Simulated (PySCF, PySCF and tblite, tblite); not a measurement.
# C₅H₅NO₃: telling isomers apart by computed NMR, part 3 of 3

PySCF and tblite. Atoms count from 0. The steps go on from the part before.

## 13. Shieldings, isomer A, conformer 1: CAM-B3LYP/pcSseg-1 in chloroform

The job: settings as JSON, then the geometry in Å.

```
{"job": {"xc": "CAM-B3LYP", "basis": "pcSseg-1", "solvent": "chloroform", "scf": {"level_shift": 0.2}, "kind": "nmr", "pop": false}, "charge": 0, "multiplicity": 1}
C      2.734441     0.550130    -0.068851
C      1.361132     0.028096    -0.382545
O      1.067407    -0.655559    -1.318732
O      0.480159     0.445177     0.559511
C     -0.833624     0.110455     0.512406
C     -1.598144    -0.627747    -0.344360
C     -2.878048    -0.542559     0.237827
N     -2.851741     0.179192     1.330216
O     -1.567610     0.594131     1.509962
H      2.706232     1.638217    -0.036404
H      3.040768     0.187037     0.911034
H      3.436342     0.215846    -0.828352
H     -1.296697    -1.142663    -1.236831
H     -3.801295    -0.980226    -0.104075
```

Standard output:

```text
final grid: 127520 points
cycle   1  E = -473.4198188097  dE =  2.214e+00  |g| = 1.123e+00  |ddm| = 3.507e+00
cycle   2  E = -473.4776021432  dE = -5.778e-02  |g| = 1.125e+00  |ddm| = 1.200e+00
cycle   3  E = -473.6748333170  dE = -1.972e-01  |g| = 1.862e-01  |ddm| = 4.636e-01
cycle   4  E = -473.6810280403  dE = -6.195e-03  |g| = 5.858e-02  |ddm| = 1.264e-01
cycle   5  E = -473.6816923245  dE = -6.643e-04  |g| = 1.174e-02  |ddm| = 5.023e-02
cycle   6  E = -473.6817385587  dE = -4.623e-05  |g| = 5.142e-03  |ddm| = 1.836e-02
cycle   7  E = -473.6817492122  dE = -1.065e-05  |g| = 1.757e-03  |ddm| = 7.513e-03
cycle   8  E = -473.6817518238  dE = -2.612e-06  |g| = 9.591e-04  |ddm| = 3.774e-03
cycle   9  E = -473.6817525747  dE = -7.509e-07  |g| = 4.192e-04  |ddm| = 2.090e-03
cycle  10  E = -473.6817527378  dE = -1.631e-07  |g| = 2.311e-04  |ddm| = 8.983e-04
cycle  11  E = -473.6817527804  dE = -4.259e-08  |g| = 7.426e-05  |ddm| = 4.948e-04
cycle  12  E = -473.6817527876  dE = -7.213e-09  |g| = 3.237e-05  |ddm| = 2.033e-04
cycle  13  E = -473.6817527890  dE = -1.392e-09  |g| = 1.915e-05  |ddm| = 9.547e-05
cycle  14  E = -473.6817527893  dE = -2.694e-10  |g| = 6.062e-06  |ddm| = 3.735e-05
level shift removed, Fock matrix diagonalised once more
converged SCF energy = -473.6817527893

GIAO shielding tensors (ppm)
atom      isotropic    diamagn.    paramagn.     s11        s22        s33       span
  0 C      159.981     248.132     -88.151    136.117    151.063    192.764     56.647
  1 C        7.916     249.864    -241.948   -110.733     63.644     70.837    181.570
  2 O     -119.816     406.716    -526.532   -424.751   -216.518    281.822    706.572
  3 O       99.255     406.919    -307.664    -59.973    144.570    213.169    273.142
  4 C        4.654     249.275    -244.621    -77.925     21.353     70.534    148.459
  5 C       88.008     255.520    -167.512     33.780     71.124    159.119    125.339
  6 C       20.922     251.504    -230.582    -91.428     26.678    127.515    218.943
  7 N     -128.596     319.114    -447.710   -348.491    -97.649     60.353    408.844
  8 O      -33.957     400.517    -434.474   -130.087   -113.524    141.741    271.828
  9 H       28.994      28.143       0.850     25.260     28.035     33.688      8.428
 10 H       28.991      28.057       0.934     25.265     28.021     33.686      8.420
 11 H       29.473      26.881       2.592     25.155     27.979     35.287     10.132
 12 H       24.779      33.516      -8.737     20.097     26.305     27.935      7.838
 13 H       23.107      27.582      -4.475     21.810     22.587     24.925      3.115
```

Run time: 60 s. Hardware: 1 thread of Arm Neoverse N1, shared host.

Key values: HOMO -8.85 eV, LUMO 0.31 eV; dipole 3.10 D.

## 14. Shieldings, isomer A, conformer 2: CAM-B3LYP/pcSseg-1 in chloroform

The job: settings as JSON, then the geometry in Å.

```
{"job": {"xc": "CAM-B3LYP", "basis": "pcSseg-1", "solvent": "chloroform", "scf": {"level_shift": 0.2}, "kind": "nmr", "pop": false}, "charge": 0, "multiplicity": 1}
C     -2.764447    -0.409157    -0.363555
C     -1.386090    -0.705189     0.157781
O     -1.077708    -1.620696     0.851337
O     -0.517583     0.261267    -0.277706
C      0.812902     0.193696    -0.049098
C      1.690841     1.218907     0.161338
C      2.924643     0.548829     0.268959
N      2.767743    -0.743922     0.129036
O      1.442073    -0.973706    -0.073554
H     -3.032848     0.620082    -0.132760
H     -2.763564    -0.529086    -1.446198
H     -3.478582    -1.096405     0.082698
H      1.478676     2.269940     0.228462
H      3.903263     0.964969     0.441094
```

Standard output:

```text
final grid: 127520 points
cycle   1  E = -473.4165073092  dE =  2.210e+00  |g| = 1.123e+00  |ddm| = 3.496e+00
cycle   2  E = -473.4746565979  dE = -5.815e-02  |g| = 1.124e+00  |ddm| = 1.214e+00
cycle   3  E = -473.6712639547  dE = -1.966e-01  |g| = 1.862e-01  |ddm| = 4.690e-01
cycle   4  E = -473.6773855874  dE = -6.122e-03  |g| = 5.956e-02  |ddm| = 1.286e-01
cycle   5  E = -473.6780689557  dE = -6.834e-04  |g| = 1.127e-02  |ddm| = 5.211e-02
cycle   6  E = -473.6781137463  dE = -4.479e-05  |g| = 5.036e-03  |ddm| = 1.908e-02
cycle   7  E = -473.6781240806  dE = -1.033e-05  |g| = 1.703e-03  |ddm| = 7.546e-03
cycle   8  E = -473.6781266030  dE = -2.522e-06  |g| = 9.081e-04  |ddm| = 3.815e-03
cycle   9  E = -473.6781272942  dE = -6.911e-07  |g| = 3.796e-04  |ddm| = 2.067e-03
cycle  10  E = -473.6781274402  dE = -1.461e-07  |g| = 2.042e-04  |ddm| = 8.953e-04
cycle  11  E = -473.6781274750  dE = -3.484e-08  |g| = 7.051e-05  |ddm| = 4.683e-04
cycle  12  E = -473.6781274811  dE = -6.051e-09  |g| = 3.048e-05  |ddm| = 1.907e-04
cycle  13  E = -473.6781274823  dE = -1.181e-09  |g| = 1.906e-05  |ddm| = 9.082e-05
cycle  14  E = -473.6781274825  dE = -2.409e-10  |g| = 6.041e-06  |ddm| = 3.542e-05
level shift removed, Fock matrix diagonalised once more
converged SCF energy = -473.6781274825

GIAO shielding tensors (ppm)
atom      isotropic    diamagn.    paramagn.     s11        s22        s33       span
  0 C      160.277     248.924     -88.647    137.402    150.938    192.492     55.090
  1 C        8.220     248.161    -239.942   -111.250     60.906     75.003    186.253
  2 O     -118.420     404.793    -523.213   -419.657   -214.427    278.825    698.483
  3 O       99.336     406.196    -306.860    -46.341    131.419    212.929    259.270
  4 C        3.650     251.870    -248.220    -80.649     24.322     67.277    147.927
  5 C       88.840     255.065    -166.225     31.016     78.854    156.649    125.633
  6 C       21.399     252.888    -231.489    -91.263     24.812    130.649    221.912
  7 N     -138.833     319.754    -458.586   -356.058   -105.239     44.799    400.857
  8 O      -43.702     401.358    -445.060   -154.690   -135.290    158.875    313.566
  9 H       29.118      28.888       0.230     25.082     28.435     33.839      8.757
 10 H       29.015      28.298       0.718     25.797     27.649     33.601      7.804
 11 H       29.517      26.497       3.020     25.414     27.883     35.252      9.838
 12 H       25.555      32.013      -6.459     22.599     25.759     28.306      5.707
 13 H       23.097      27.784      -4.686     21.903     22.594     24.796      2.893
```

Run time: 59 s. Hardware: 1 thread of Arm Neoverse N1, shared host.

Key values: HOMO -8.84 eV, LUMO 0.36 eV; dipole 5.38 D.

## 15. Averages, isomer A: properties at CAM-B3LYP/pcSseg-1 in chloroform

The job: settings as JSON, then the geometry in Å.

```
{"job": {"study": "conf", "smiles": "CC(=O)Oc1ccno1", "search": {"seed": 49, "n_embed": 90, "ff_keep": 18, "window": 2.5, "nmax": 6, "temps": [250, 298.15, 350], "t_ref": 298.15, "order": 0.001}, "level": {"nmr": {"xc": "CAM-B3LYP", "basis": "pcSseg-1", "solvent": "chloroform", "scf": {"level_shift": 0.2}}, "alter": {"geometry": "GFN1-xTB"}, "change": "CAM-B3LYP/pcSseg-1; solvent chloroform; level_shift 0.2; GFN1-xTB geometries"}, "kind": "conf"}, "charge": 0, "multiplicity": 1}
C      2.734441     0.550130    -0.068851
C      1.361132     0.028096    -0.382545
O      1.067407    -0.655559    -1.318732
O      0.480159     0.445177     0.559511
C     -0.833624     0.110455     0.512406
C     -1.598144    -0.627747    -0.344360
C     -2.878048    -0.542559     0.237827
N     -2.851741     0.179192     1.330216
O     -1.567610     0.594131     1.509962
H      2.706232     1.638217    -0.036404
H      3.040768     0.187037     0.911034
H      3.436342     0.215846    -0.828352
H     -1.296697    -1.142663    -1.236831
H     -3.801295    -0.980226    -0.104075
```

Standard output:

```text
conformer  sym    E(xTB)   E(DFT)   G(298.15 K)  weight  dipole/D
    1     Cs      0.000    0.000    0.000   0.9559    3.099
    2     C1      1.384    2.362    1.822   0.0441    5.384

mean shielding (ppm) by class
class atoms           250 K   298.15 K      350 K
  0 C  0            159.988    159.994    160.004
  1 C  1              7.923       7.93      7.939
  2 O  2           -119.785   -119.754   -119.711
  3 O  3             99.257     99.259     99.261
  4 C  4              4.632      4.609      4.578
  5 C  5             88.026     88.045      88.07
  6 C  6             20.932     20.943     20.958
  7 N  7           -128.818   -129.048   -129.364
  8 O  8            -34.168    -34.387    -34.688
  9 H  9,10,11       29.154     29.155     29.157
 10 H  12            24.796     24.813     24.837
 11 H  13            23.107     23.107     23.107
```

Run time: 2 min. Hardware: 1 thread of Arm Neoverse N1, shared host. This counts the runs that the step sums up.

Against the first level, at 298 K (shieldings, ppm; largest changes first):

```csv
atoms,PBE0/pcSseg-1,CAM-B3LYP/pcSseg-1 in chloroform,change
O2,-131.9,-119.8,+12.2
C6,31.8,20.9,-10.8
O8,-43.5,-34.4,+9.2
C1,17.0,7.9,-9.0
O3,92.1,99.3,+7.1
C4,10.6,4.6,-6.0
C5,92.3,88.0,-4.3
C0,163.4,160.0,-3.4
N7,-127.1,-129.0,-2.0
H13,23.46,23.11,-0.36
```

Weights: from PBE0/pcSseg-1 energies 1: 99 %, 2: 1 %; from CAM-B3LYP/pcSseg-1 in chloroform energies 1: 96 %, 2: 4 % (with a dispersion term where the level has one and the same thermal terms, so they don't follow from the SCF energies alone). Times: 78 s and 2 min.

## 16. Assigning the signals

The job: settings as JSON, then the geometry in Å.

```
{"job": {"study": "set", "relation": "regioisomers", "members": [{"smiles": "[CH3:1][C:2](=[O:3])[O:4][c:5]1[cH:6][cH:7][n:8][o:9]1"}, {"smiles": "[CH3:1][C:2](=[O:3])[O:4][c:5]1[cH:6][n:7][o:8][cH:9]1"}, {"smiles": "[CH3:1][C:2](=[O:3])[O:4][c:5]1[cH:6][cH:7][o:8][n:9]1"}], "charge": 0, "search": {"seed": 49, "n_embed": 90, "ff_keep": 18, "window": 2.5, "nmax": 6, "temps": [250, 298.15, 350], "t_ref": 298.15, "order": 0.001}, "level": {"nmr": {"xc": "PBE0", "basis": "pcSseg-1"}}, "dp4": {"C": [1.5, 10], "H": [0.15, 10]}, "second_levels": [{"nmr": {"xc": "CAM-B3LYP", "basis": "pcSseg-1", "solvent": "chloroform", "scf": {"level_shift": 0.2}}, "wide": true, "alter": {"geometry": "GFN1-xTB"}, "change": "CAM-B3LYP/pcSseg-1; solvent chloroform; level_shift 0.2; GFN1-xTB geometries"}], "kind": "set"}, "charge": 0, "multiplicity": 1}
C      2.729605     0.549668    -0.067470
C      1.363531     0.025154    -0.387476
O      1.058162    -0.658288    -1.319599
O      0.483030     0.448062     0.562878
C     -0.822922     0.107694     0.503642
C     -1.595912    -0.630294    -0.349605
C     -2.875733    -0.539686     0.241672
N     -2.847407     0.178209     1.327147
O     -1.569985     0.591044     1.505329
H      2.701122     1.636257    -0.031642
H      3.035044     0.190210     0.912500
H      3.434060     0.218327    -0.823662
H     -1.298421    -1.142822    -1.237796
H     -3.794851    -0.974007    -0.095112
```

Standard output:

```text
isomer  G rel   conformers  SMILES
A     0.000      2   CC(=O)Oc1ccno1
B     2.560      2   CC(=O)Oc1cnoc1
C     0.441      1   CC(=O)Oc1ccon1

signals of isomer A at the second level: probabilities [1.0, 0.0, 0.0]
```

Hardware: 1 thread of Arm Neoverse N1, shared host.

The 3 candidates (regioisomers), with energies and dipoles from their ensembles above, at 298 K; shieldings at PBE0/pcSseg-1:

```csv
isomer,SMILES,conformers,ΔE,ΔG,μ rms (D)
A,CC(=O)Oc1ccno1,2,0.00,0.00,2.78
B,CC(=O)Oc1cnoc1,2,2.80,2.56,3.95
C,CC(=O)Oc1ccon1,1,0.58,0.44,1.71
```

Energies in kcal/mol.

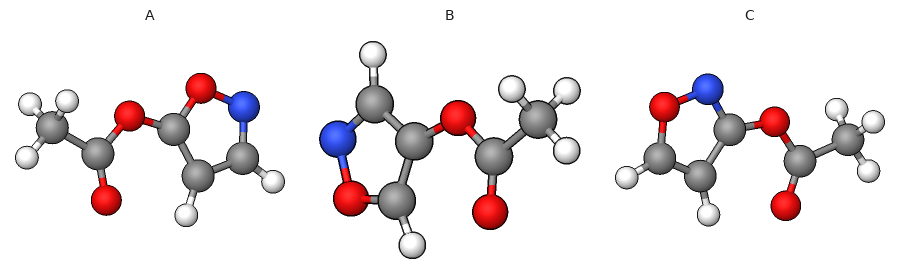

The leading conformer of each candidate.

The signals of isomer A, computed at a second level (CAM-B3LYP/pcSseg-1 in chloroform on GFN1-xTB geometries), stand in for a spectrum. The test takes 5 C values, 5 H values (hydrogens on carbon alone). Each candidate's shieldings are matched to them as sorted lists by a straight-line fit, or by a shift alone where signals are few or close (slope 1; a small slope inflates the errors), and the errors are weighed by Student-t tails (C: width 1.5 ppm, H: width 0.15 ppm).

```csv
candidate,C slope,C mean error,C largest,H slope,H mean error,H largest,P(C),P(H),P(all)
A,0.96,1.6,3.0,0.98,0.04,0.11,100.0,99.8,100.0
B,0.81,21.7,50.6,1.25,0.18,0.44,0.0,0.2,0.0
C,0.96,4.7,8.3,1.06,0.21,0.52,0.0,0.0,0.0
```

Errors in ppm, probabilities in per cent.

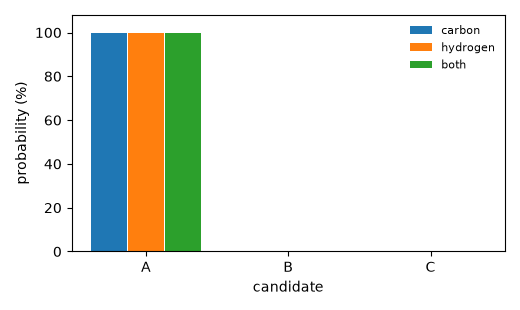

Probabilities for the signals of isomer A.

## 17. Summary of results

This closing draws on all 3 parts.

```
                                                              quantity                                                 value
                                                  conformers, isomer A   2; the first in weight is no. 1 (Cs), 99 % at 298 K
                                     root-mean-square dipole, isomer A                                                2.78 D
                         averaged ¹³C shifts, isomer A (PBE0/pcSseg-1)                   176.3, 170.0, 155.1, 94.6, 23.5 ppm
                          averaged ¹H shifts, isomer A (PBE0/pcSseg-1)                                  8.25, 6.77, 2.41 ppm
                                                  conformers, isomer B   2; the first in weight is no. 1 (Cs), 92 % at 298 K
                                     root-mean-square dipole, isomer B                                                3.95 D
                         averaged ¹³C shifts, isomer B (PBE0/pcSseg-1)                  172.8, 155.2, 145.5, 143.3, 23.4 ppm
                          averaged ¹H shifts, isomer B (PBE0/pcSseg-1)                                  9.57, 8.39, 2.35 ppm
                                                  conformers, isomer C  1; the first in weight is no. 1 (Cs), 100 % at 298 K
                                     root-mean-square dipole, isomer C                                                1.71 D
                         averaged ¹³C shifts, isomer C (PBE0/pcSseg-1)                  173.2, 172.8, 165.5, 105.8, 24.2 ppm
                          averaged ¹H shifts, isomer C (PBE0/pcSseg-1)                                  8.47, 7.60, 2.41 ppm
                                                 lowest in free energy              A, C, within 0.5 kcal/mol of one another
signals of A (CAM-B3LYP/pcSseg-1 in chloroform on GFN1-xTB geometries)                                     best fit A, 100 %
```

**Reading.** At 298 K conformer 1 holds 99 % of the ensemble for isomer A (100 % at 250 K, 98 % at 350 K). Conformer 1 leads for isomer B with 92 % at 298 K, and its share goes from 94 % at 250 K to 88 % at 350 K. Among conformers of isomer B over 5 %, H12 differs by 1.24 ppm, while the average moves by 0.07 ppm from 250 to 350 K. The search found one conformer for isomer C in the window, so the averages are its own values. Between PBE0/pcSseg-1 and CAM-B3LYP/pcSseg-1 in chloroform, O2 of isomer A changes most, by 12.2 ppm of raw shielding (the geometries differ too); the energies behind both averages, dispersion terms included where typed, rank the same conformer first. The test names the right isomer, A, with 100 %. The stand-in spectrum is computed, so it shares conformers and some errors with the candidates; a measured one would test harder.
